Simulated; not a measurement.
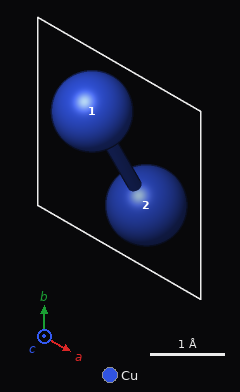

This is the input geometry for a relaxation of crystalline Cu (built on the hcp type) (coarse preliminary run). A ball-and-stick model of the cell of the calculation, seen along the c axis.

Method: DFT PBE, scalar-relativistic, plane waves, PAW.

Input
```yaml
crystal:
  lattice:
    - [2.5524804075, 0.0, 0.0]
    - [-1.2762402038, 2.2105128756, 0.0]
    - [0.0, 0.0, 4.1690513323]
  atoms:
    - { symbol: Cu, position: [0.3333333333, 0.6666666667, 0.75] }
    - { symbol: Cu, position: [0.6666666667, 0.3333333333, 0.25] }
basis:
  ecutwfc: 600
  ecutrho_ratio: 5
kpoints:
  mp_grid: { grid: [8, 8, 6] }
hamiltonian:
  xc: pbe
scf:
  occupations: { method: gaussian, width: 0.05 }
output:
  forces: true
  stress: true
  eigenvalues: true
relax:
  f_tol: 0.03
  max_steps: 60
  cell: { stress_tol: 0.3 }
```

Question: Predict the outcome.

Answer: After 2 accepted moves (3 points after the start) the energy has fallen by 2.2 meV per atom. All forces vanish by symmetry, so only the cell relaxes. Pressure: 2.62 GPa at the start and 0.04 GPa at the end. At 1 point the geometry stayed and the basis and grid were re-selected for the new cell (energy shift of less than 0.05 meV per atom at most each time). The atoms keep their places relative to the cell (all moves are under 0.005 Å). Cell: a = b 2.552 → 2.576 Å (+0.9 %), c 4.169 → 4.167 Å (−0.1 %). Volume +1.8 %. Some distances before and after: Cu1–Cu1 2.552 → 2.576 Å, Cu1–Cu2 2.553 → 2.560 Å. The space group stays P6_3/mmc (No. 194).

The structure at the end:

```
Cu
1.0
     2.57572    0.00000    0.00000
    -1.28786    2.23064    0.00000
     0.00000    0.00000    4.16694
Cu
2
Direct
  0.33333 0.66667 0.75000
  0.66667 0.33333 0.25000
```

The end point in the same view:

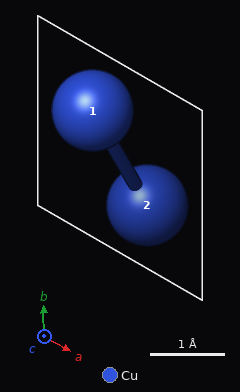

Time and hardware: the PBE cell relaxation behind this (2 atoms in its input) needed 2.5 s (wall time) on 4 threads (processor not recorded). The program was a development build.
